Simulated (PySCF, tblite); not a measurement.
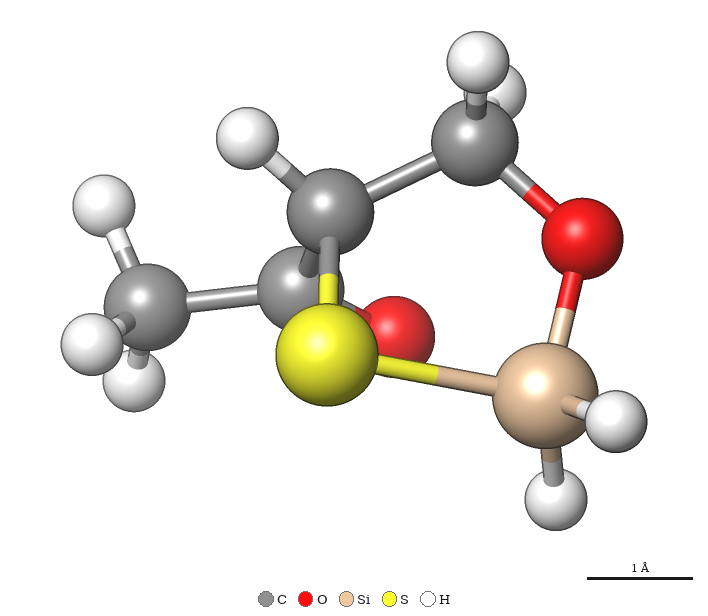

The picture shows a molecular structure as a ball-and-stick model.

Computed geometry: GFN2-xTB optimisation. A GFN2-xTB frequency run at this geometry shows a minimum.

> Count the atoms of each element.

C4H8O2SSi, 16 atoms: 4 carbon, 8 hydrogen, 2 oxygen, 1 sulfur and 1 silicon.

> Name some functional groups or characteristic bonds that it holds.

Among them: ketone, Si–H bond, Si–O bond.

The parts below concern this one geometry. Atoms keep their numbers from picture to picture.

**Shape**

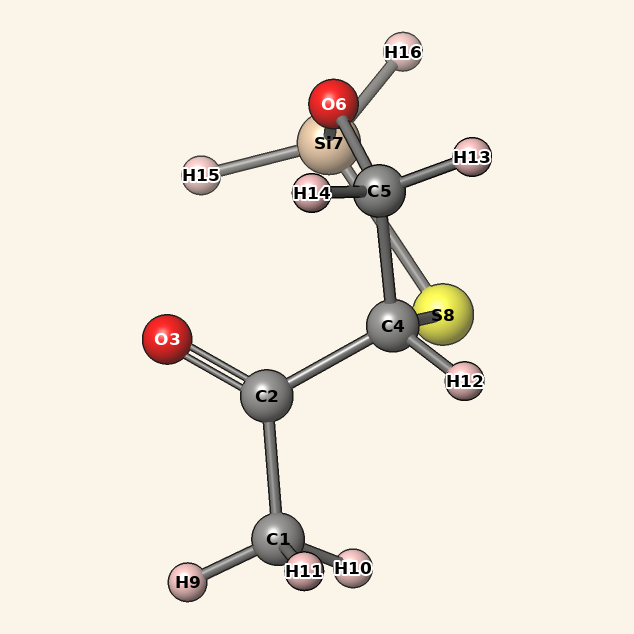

S8 lies behind C4. The molecule seen a little off the C4–S8 bond, C4 in front. Distant atoms are faded towards the background colour. A GFN2-xTB frequency run at this geometry shows a minimum.

> What is the torsion angle C5–C4–S8–Si7? The sign is positive where the front bond must turn clockwise to cover the back bond.

−35°, synclinal (gauche).

**NMR shielding**

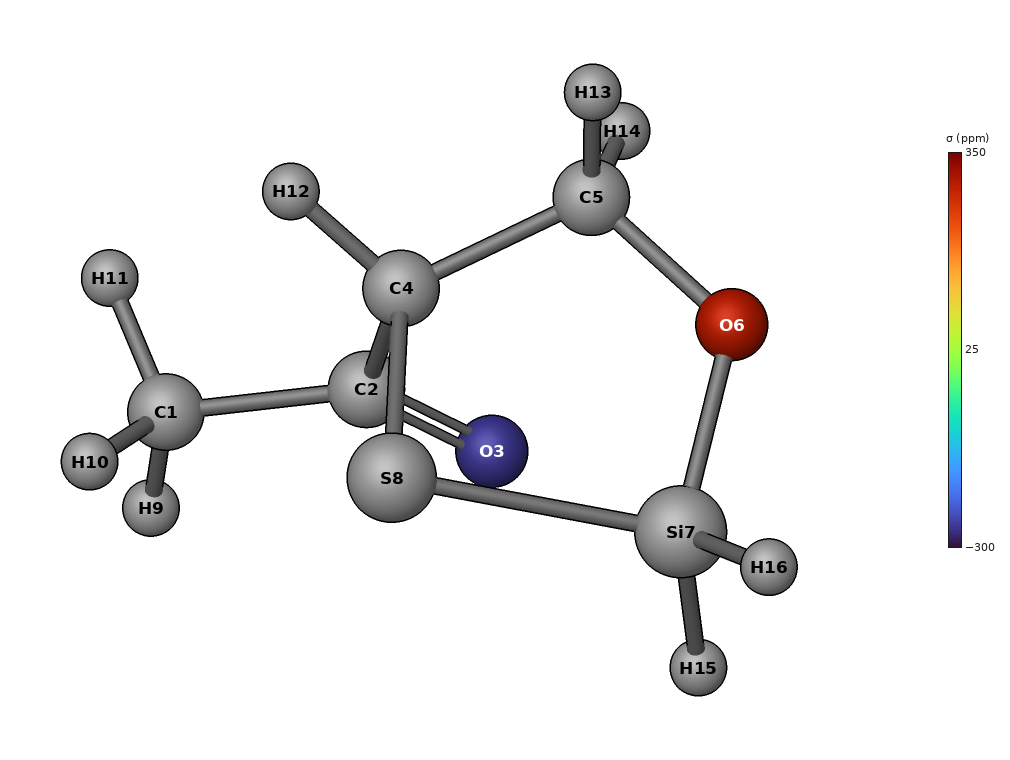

Atoms are coloured by their isotropic NMR shieldings (O only, the others grey). A GFN2-xTB frequency run at this geometry shows a minimum. Method: GIAO PBE0/pcSseg-1 NMR shielding, non-relativistic, gas phase (PySCF 2.14.0).

List the isotropic NMR shieldings of the O atoms.

```csv
atom,σ (ppm)
O3,−265.0
O6,300.9
```

**Excitation**

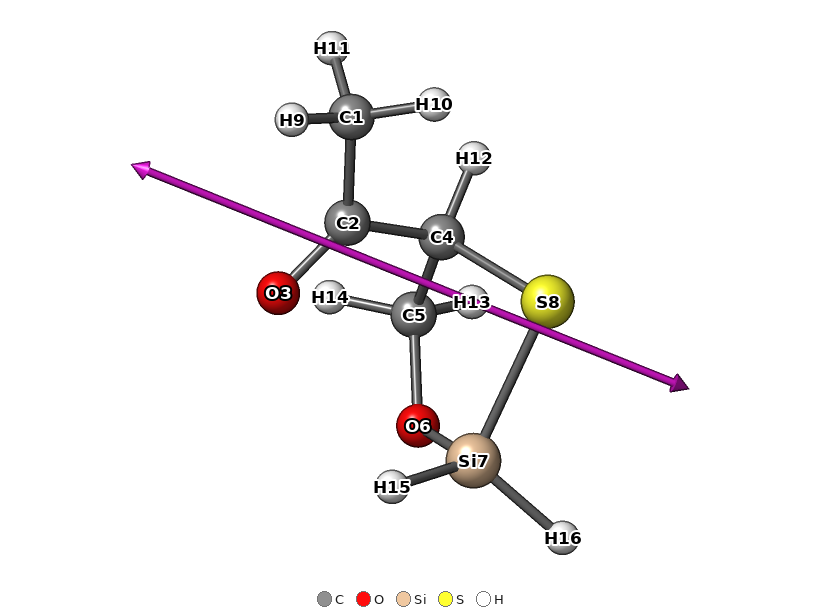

The double arrow shows the direction of the transition dipole to excited singlet state 4 (its length means nothing). A GFN2-xTB frequency run at this geometry shows a minimum. Properties computed with TDDFT CAM-B3LYP/def2-SVPD, vertical, gas phase, core orbitals frozen in the response (PySCF 2.14.0).

> Give its energy, strength and character.

6.26 eV (198 nm), oscillator strength 0.028, mainly HOMO → LUMO+1 (weight 0.59); transition dipole 1.08 D.

**Ring current**

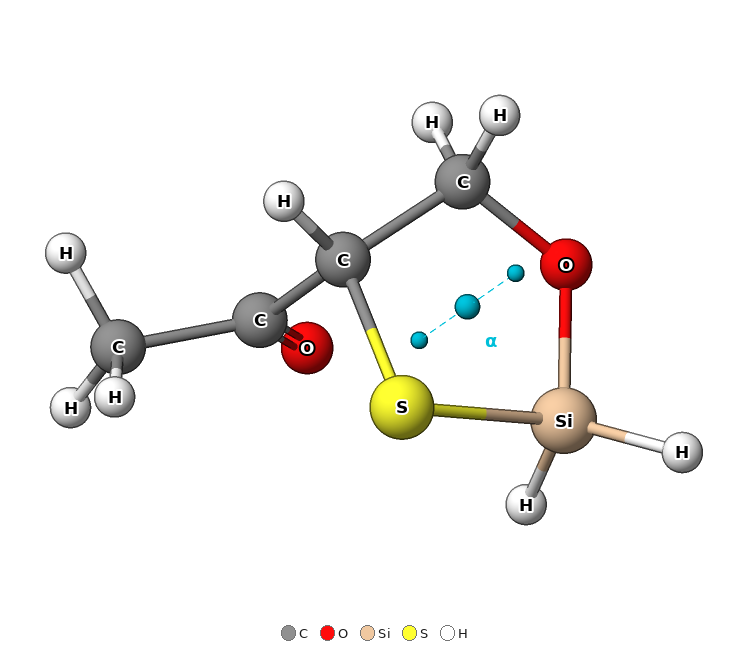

The small points mark where nucleus-independent chemical shifts (NICS) were computed: at the centre of each lettered ring and 1 Å above and below it. A GFN2-xTB frequency run at this geometry shows a minimum. Level of theory: GIAO PBE0/pcSseg-1 NMR shielding, non-relativistic, gas phase (PySCF 2.14.0).

Give NICS(0), NICS(1) and the out-of-plane component NICS(1)zz for each ring (means of the two sides).

```csv
ring,members,NICS(0),NICS(1),NICS(1)zz
α,C2OSSi,−8.9,−3.6,−7.1
```

Values in ppm.

The geometry is semi-empirical. Around Si such bond lengths and angles can be off by a tenth of an ångström or more and by several degrees, and values that hang on the shape move with them.

Wall times with 16 atoms in the input: PBE0/pcSseg-1 NMR shielding in PySCF, 36 s; TDDFT CAM-B3LYP/def2-SVPD in PySCF, 89 s. They ran on one thread of Arm Neoverse V1. Each time covers all that its run computed. The hosts were shared with other jobs, which can slow a run.
